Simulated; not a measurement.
**Run report: Cs2VIrC6N6, single-point calculation (part 1 of 2)**

Cs2VIrC6N6 (Fm-3m, 16 atoms in the cell), computed with DFT PBE, scalar-relativistic, plane waves, PAW, spin-polarised.

The structure was made by a generator, so it may or may not be a known phase. Figures and captions count atoms from 1; the log counts them from 0 in places.

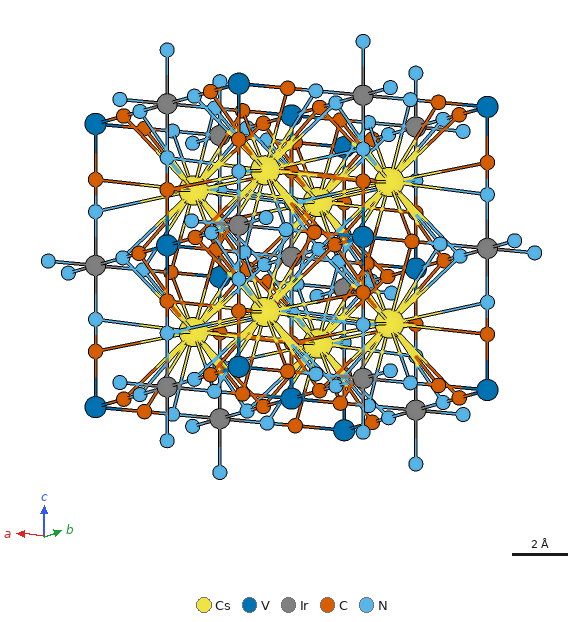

Fig. 1: The structure as given in the input (ball-and-stick view of the cell 4 times as large as that of the calculation, set on its symmetry axes, seen at an oblique angle; bonded neighbours outside the cell are drawn too). An atom can appear more than once, as a periodic image.

Input file:
```yaml
crystal:
  lattice:
    - [0.0, 5.238780404, 5.238780404]
    - [5.238780404, 0.0, 5.238780404]
    - [5.238780404, 5.238780404, 0.0]
  atoms:
    - { symbol: Cs, position: [0.25, 0.25, 0.25] }
    - { symbol: Cs, position: [0.75, 0.75, 0.75] }
    - { symbol: V, position: [1.0, 0.0, 0.0], spin: 1.11 }
    - { symbol: Ir, position: [0.5, 0.5, 0.5] }
    - { symbol: C, position: [0.8033437758, 0.1966562242, 0.1966562242] }
    - { symbol: C, position: [0.1966562242, 0.8033437758, 0.1966562242] }
    - { symbol: C, position: [0.1966562242, 0.1966562242, 0.8033437758] }
    - { symbol: C, position: [0.1966562242, 0.8033437758, 0.8033437758] }
    - { symbol: C, position: [0.8033437758, 0.1966562242, 0.8033437758] }
    - { symbol: C, position: [0.8033437758, 0.8033437758, 0.1966562242] }
    - { symbol: "N", position: [0.6901028049, 0.3098971951, 0.3098971951] }
    - { symbol: "N", position: [0.3098971951, 0.6901028049, 0.3098971951] }
    - { symbol: "N", position: [0.3098971951, 0.3098971951, 0.6901028049] }
    - { symbol: "N", position: [0.3098971951, 0.6901028049, 0.6901028049] }
    - { symbol: "N", position: [0.6901028049, 0.3098971951, 0.6901028049] }
    - { symbol: "N", position: [0.6901028049, 0.6901028049, 0.3098971951] }
basis:
  ecutwfc: 420
kpoints:
  mp_grid: { grid: [4, 4, 4] }
hamiltonian:
  xc: pbe
scf:
  occupations: { method: gaussian, width: 0.2 }
  lower_state_search: "off"
output:
  forces: true
  stress: true
  eigenvalues: true
  populations: true
magnetization:
  spin_polarized: true
```

Command:
```bash
dft run input.yaml --threads 1 --pin off --max-ram 2560MiB --backend cpu --events-out ev --progress --plain --runs-dir out
```

Output:
```
Engine: dft, x86_64-unknown-linux-gnu
Pseudopotentials: kind: paw
Pseudopotential: Cs, paw, valence charge 9, recommended cutoff 420 eV (normal), Cs.paw
Pseudopotential: V, paw, valence charge 13, recommended cutoff 420 eV (normal), V.paw
Pseudopotential: Ir, paw, valence charge 17, recommended cutoff 420 eV (normal), Ir.paw
Pseudopotential: C, paw, valence charge 4, recommended cutoff 420 eV (normal), C.paw
Pseudopotential: N, paw, valence charge 5, recommended cutoff 420 eV (normal), N.paw
Functional definition: PBE
  parameter kappa = 0.804
  parameter beta = 0.06672455060314922
  exchange = pbe_x(kappa = kappa, mu = beta*pi^2/3)
  correlation = pbe_c(beta = beta)
Crystal: 16 atoms, lattice volume = 287.555 Å³
Basis set: ecut = 420 eV, 5601 PW (Γ), exchange–correlation on 100×100×100 points (8 copies of the dense FFT grid, shifted against one another)
Bands: 68, of which v1, the nominal top of the filled ones, is band 51 counted from 1 (50 counted from 0)
Symmetry: 48 space group operations
Space group: Fm-3m (ITA 225), of the structure as read, at distance tolerance 6.6e-5 Å
Magnetic group: BNS 225.116 (UNI 1618), of the structure as read, at distance tolerance 6.6e-5 Å
k-points: 8 of 64
Non-local potential: Cs, projectors of the file, l = 0: 3, l = 1: 2, l = 2: 2, l = 3: 2
Non-local potential: V, projectors of the file, l = 0: 3, l = 1: 2, l = 2: 3, l = 3: 1
Non-local potential: Ir, projectors of the file, l = 0: 3, l = 1: 2, l = 2: 2, l = 3: 1
Non-local potential: C, projectors of the file, l = 0: 2, l = 1: 2, l = 2: 1
Non-local potential: N, projectors of the file, l = 0: 2, l = 1: 2, l = 2: 1
PAW form: soft (Blöchl's): semilocal exchange-correlation on the pseudo side does not see the compensation charge
PAW one-centre angular grid: Cs, 194 points (default); XC on 64 Gauss nodes
PAW one-centre angular grid: V, 590 points (default); XC on 64 Gauss nodes
PAW one-centre angular grid: Ir, 590 points (default); XC on 64 Gauss nodes
PAW one-centre angular grid: C, 110 points (default); XC on 64 Gauss nodes
PAW one-centre angular grid: N, 110 points (default); XC on 64 Gauss nodes
Initial density: superposition of atomic densities (chi_scale 0.1, normalization cell, long waves kept (reshape's long-wave potential 0.04 eV rms))
Starting moments: Σ|m| = 1.11 μB on 1 of 16 sites
Initial wavefunctions: pseudopotential atomic-orbital guess
Functional: x = pbe(κ = 0.804, μ = 0.2195149727645171), c = pbe(β = 0.06672455060314922)
SCF iter   1: F=—  HF=-30032.070475 eV  |F-HF|=—  |Δ(HF+E_count)|=         —  Δρ=1.31e-1 (↑1.31e-1 ↓1.15e-1)  dr2=4.79e2  dr2_m=4.90e-1  M=2.298 μB ∫|m|=2.329 μB  β_m=1.00  ethr=3.10e-3  ⟨swp⟩=7.0  Hψ=4704  notcnv=0
preconditioner: auto → Kerker (q_TF=auto, 2.295 Å⁻¹)  [metal: Δε(μ)=0.008 eV  Ē_g=9.523 eV  σ=0.200 eV  W_gap=0.02  n_scr=58 (ndim 8)  ℏωp=18.3 eV  f_vac=0.015  D(μ)=12.89/eV (n_scr^D=112)]
spin=Collinear: Kerker preconditioning applied to the charge; magnetization (m = ρ↑ − ρ↓) channel mixes plain (no charge-response kernel on spin).
SCF iter   2: F=—  HF=-30008.745481 eV  |F-HF|=—  |Δ(HF+E_count)|=    2.33e1  Δρ=7.48e-2 (↑7.48e-2 ↓4.67e-2)  dr2=3.73e1  dr2_m=1.08e0  M=0.857 μB ∫|m|=0.858 μB  β_m=0.30  ethr=3.10e-3  ⟨swp⟩=3.9  Hψ=3173  notcnv=0  defer=114
SCF iter   3: F=—  HF=-30002.307587 eV  |F-HF|=—  |Δ(HF+E_count)|=    6.44e0  Δρ=3.22e-2 (↑3.22e-2 ↓2.65e-2)  dr2=1.10e1  dr2_m=2.10e-1  M=1.327 μB ∫|m|=1.330 μB  β_m=0.30  ethr=3.10e-3  ⟨swp⟩=2.2  Hψ=2181  notcnv=0  defer=155
SCF iter   4: F=—  HF=-30000.471626 eV  |F-HF|=—  |Δ(HF+E_count)|=    1.84e0  Δρ=2.50e-2 (↑2.50e-2 ↓1.58e-2)  dr2=1.00e1  dr2_m=1.60e-1  M=1.729 μB ∫|m|=1.745 μB  β_m=1.00  ethr=3.10e-3  ⟨swp⟩=3.2  Hψ=2238  notcnv=0  defer=152
SCF iter   5: F=—  HF=-30000.468238 eV  |F-HF|=—  |Δ(HF+E_count)|=   3.39e-3  Δρ=3.57e-2 (↑3.57e-2 ↓1.77e-2)  dr2=9.95e0  dr2_m=2.20e-1  M=1.668 μB ∫|m|=1.702 μB  β_m=0.30  ethr=3.10e-3  ⟨swp⟩=2.8  Hψ=2401  notcnv=0  defer=157
SCF iter   6: F=—  HF=-29999.173172 eV  |F-HF|=—  |Δ(HF+E_count)|=    1.30e0  Δρ=8.38e-3 (↑8.38e-3 ↓4.75e-3)  dr2=4.83e-1  dr2_m=3.53e-2  M=1.952 μB ∫|m|=2.072 μB  β_m=1.00  ethr=3.10e-3  ⟨swp⟩=2.4  Hψ=2133  notcnv=0  defer=150
SCF iter   7: F=—  HF=-29999.176848 eV  |F-HF|=—  |Δ(HF+E_count)|=   3.68e-3  Δρ=2.96e-3 (↑2.96e-3 ↓2.91e-3)  dr2=1.04e-1  dr2_m=9.00e-4  M=1.984 μB ∫|m|=2.165 μB  β_m=0.30  ethr=4.73e-4  ⟨swp⟩=1.8  Hψ=1402  notcnv=0  defer=148
SCF iter   8: F=—  HF=-29999.212950 eV  |F-HF|=—  |Δ(HF+E_count)|=   3.61e-2  Δρ=3.17e-3 (↑3.17e-3 ↓1.24e-3)  dr2=6.52e-2  dr2_m=3.68e-3  M=1.993 μB ∫|m|=2.203 μB  β_m=1.00  ethr=1.02e-4  ⟨swp⟩=2.0  Hψ=1724  notcnv=0  defer=148
SCF iter   9: F=—  HF=-29999.220263 eV  |F-HF|=—  |Δ(HF+E_count)|=   7.31e-3  Δρ=1.37e-3 (↑1.37e-3 ↓1.04e-3)  dr2=1.71e-2  dr2_m=2.32e-4  M=1.997 μB ∫|m|=2.240 μB  β_m=1.00  ethr=6.40e-5  ⟨swp⟩=1.9  Hψ=1118  notcnv=0  defer=148
SCF iter  10: F=—  HF=-29999.228677 eV  |F-HF|=—  |Δ(HF+E_count)|=   8.41e-3  Δρ=3.40e-4 (↑3.32e-4 ↓3.40e-4)  dr2=1.71e-3  dr2_m=2.19e-5  M=1.997 μB ∫|m|=2.253 μB  β_m=0.30  ethr=1.68e-5  ⟨swp⟩=2.0  Hψ=1686  notcnv=0  defer=148
Mixer restart at iter 10: flushing history
spin-set hold released at iteration 10 (site moments contracting): the magnetisation degrees of freedom join the quasi-Newton model from the next iteration; the mixer history was flushed
SCF iter  11: F=—  HF=-29999.231709 eV  |F-HF|=—  |Δ(HF+E_count)|=   3.03e-3  Δρ=2.74e-4 (↑2.74e-4 ↓2.38e-4)  dr2=8.97e-4  dr2_m=2.65e-5  M=1.998 μB ∫|m|=2.259 μB  β_m=0.65  ethr=1.68e-6  ⟨swp⟩=2.0  Hψ=998  notcnv=0  defer=148
SCF iter  12: F=—  HF=-29999.235575 eV  |F-HF|=—  |Δ(HF+E_count)|=   3.87e-3  Δρ=2.37e-4 (↑1.15e-4 ↓2.37e-4)  dr2=4.90e-4  dr2_m=1.84e-5  M=1.998 μB ∫|m|=2.274 μB  β_m=0.65  ethr=8.80e-7  ⟨swp⟩=2.4  Hψ=1762  notcnv=0  defer=148
SCF iter  13: F=—  HF=-29999.235675 eV  |F-HF|=—  |Δ(HF+E_count)|=   1.00e-4  Δρ=2.65e-4 (↑2.65e-4 ↓6.11e-5)  dr2=3.39e-4  dr2_m=4.78e-5  M=1.999 μB ∫|m|=2.278 μB  β_m=0.63  ethr=4.81e-7  ⟨swp⟩=2.2  Hψ=1692  notcnv=0  defer=148
SCF iter  14: F=—  HF=-29999.235715 eV  |F-HF|=—  |Δ(HF+E_count)|=   3.99e-5  Δρ=8.31e-5 (↑8.31e-5 ↓5.09e-5)  dr2=7.13e-5  dr2_m=5.70e-6  M=1.999 μB ∫|m|=2.279 μB  β_m=0.76  ethr=3.32e-7  ⟨swp⟩=2.0  Hψ=1195  notcnv=0  defer=148
SCF iter  15: F=—  HF=-29999.235589 eV  |F-HF|=—  |Δ(HF+E_count)|=   1.27e-4  Δρ=3.05e-5 (↑3.05e-5 ↓1.88e-5)  dr2=1.59e-5  dr2_m=3.59e-7  M=1.999 μB ∫|m|=2.281 μB  β_m=0.88  ethr=6.99e-8  ⟨swp⟩=2.1  Hψ=1571  notcnv=0  defer=154
SCF iter  16: F=—  HF=-29999.235595 eV  |F-HF|=—  |Δ(HF+E_count)|=   5.88e-6  Δρ=1.39e-5 (↑1.39e-5 ↓1.38e-5)  dr2=3.62e-6  dr2_m=1.33e-8  M=1.999 μB ∫|m|=2.282 μB  β_m=0.76  ethr=1.55e-8  ⟨swp⟩=2.0  Hψ=1495  notcnv=0  defer=154
SCF iter  17: F=—  HF=-29999.235594 eV  |F-HF|=—  |Δ(HF+E_count)|=   4.45e-7  Δρ=3.94e-6 (↑3.26e-6 ↓3.94e-6)  dr2=2.65e-7  dr2_m=8.71e-9  M=1.999 μB ∫|m|=2.282 μB  β_m=0.81  ethr=3.55e-9  ⟨swp⟩=2.1  Hψ=1550  notcnv=0  defer=154
SCF iter  18: F=-29999.235594 eV  HF=-29999.235594 eV  |F-HF|=1.94e-9  |Δ(HF+E_count)|=   3.77e-8  Δρ=1.45e-6 (↑1.45e-6 ↓1.43e-6)  dr2=5.00e-8  dr2_m=1.41e-9  M=1.999 μB ∫|m|=2.281 μB  ethr=9.80e-11  ⟨swp⟩=14.5  Hψ=5758  notcnv=0
SCF 1 converged in 18 iterations: F = -29999.235594 eV  dr2 = 5.00e-8
  greatest PAW one-centre occupation: 1.000 electrons in one spin orbital (limit 2), on the Ir atom at site 3 (counted from 0), in its partial waves of l = 0
```

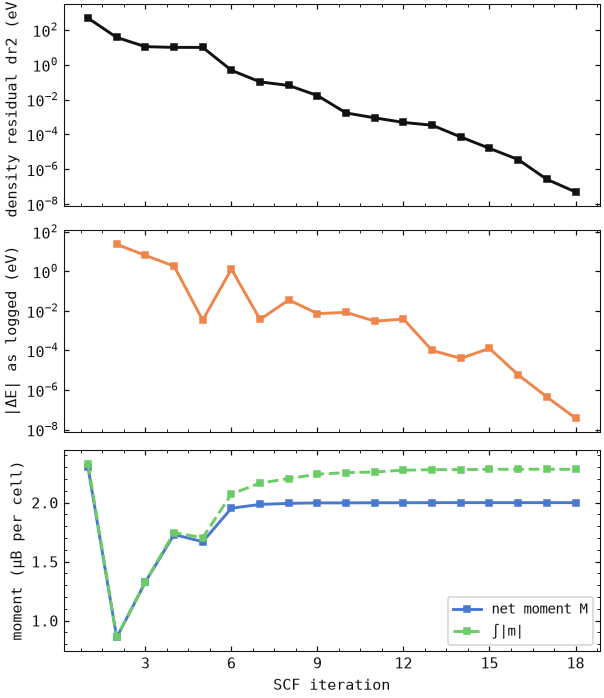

Fig. 2: Convergence of the self-consistent field: density residual dr2, size of the energy change and magnetic moment against the SCF iteration. The residual falls at every step. The net moment goes from 2.3 to 2.0 μB per cell, with excursions between 0.9 and 2.3 on the way.

```
SCF converged after 18 iterations
Magnetization: 1.9987 μB (51.9993 up, 50.0007 down)
Absolute magnetization: 2.2814 μB (∫|ρ↑−ρ↓|, with the PAW one-centre terms)
Spin contamination: 0.0337 ħ² per cell (⟨S²⟩ above its minimum at these occupations)
Per-site moments (μB) at R_I (Å): [(0.00016761643759322946, 1.5453503865560034), (0.00016761643759315747, 1.5453503865560034), (1.0050046292075892, 0.8499469882724622), (0.06989502134899728, 0.8216231504708328), (-0.009389138552635524, 0.4894267779067049), (-0.00938913855263553, 0.4894267779067049), (-0.00938913855263554, 0.4894267779067049), (-0.009389138552635503, 0.48942677790670486), (-0.00938913855263554, 0.48942677790670486), (-0.009389138552635526, 0.48942677790670486), (0.03183716555851975, 0.4894267779067049), (0.031837165558519766, 0.4894267779067049), (0.03183716555851973, 0.4894267779067049), (0.03183716555851974, 0.48942677790670486), (0.03183716555851976, 0.48942677790670486), (0.03183716555851971, 0.48942677790670486)]
Free energy (F): -29999.235594 eV
Harris-Foulkes:  -29999.235594 eV  (|F-HF|=1.94e-9)
Internal energy: -29999.121895 eV  (E = F + TS)
E sigma→0 (E₀):  -29999.178744 eV
Entropy (-TS):   -0.113700 eV (-7.106 meV/atom)
Fermi energy:    6.503228 eV
--- Per-component energies (eV) ---
  E_band       = -976.301669
  E_kinetic    = 2533.206189
  E_local      = -8859.782378  (includes V_loc(G=0)·N_el)
  E_nonlocal   = 534.166813
  E_hartree    = 3475.747456
  E_xc         = -1380.252012
  E_vxc        = -1511.591533  (∫ρ·V_xc dr)
  E_paw        = -21827.749810  (= ΣΔE_a)
  E_vpaw       = -623.782936  (= ΣTr[D̂ρ^β])
  E_aug_tail   = 0.000994  (compensation charges beyond the density's cutoff)
  E_ewald      = -4474.459147
  E_smearing   = -0.113700  (= −TS)
  E_closure    = 0.000000  (closes the sum)
  Σ components = -29999.235594   (vs F -29999.235594, Δ=0.00e0)
```

Timing: the PBE single point behind this (16 atoms in its input) took 35 s of wall time on one thread of Intel Xeon Platinum 8259CL (Skylake/Cascade Lake), with a peak memory of 0.83 GiB. The host was shared with other jobs. The program was a development build.
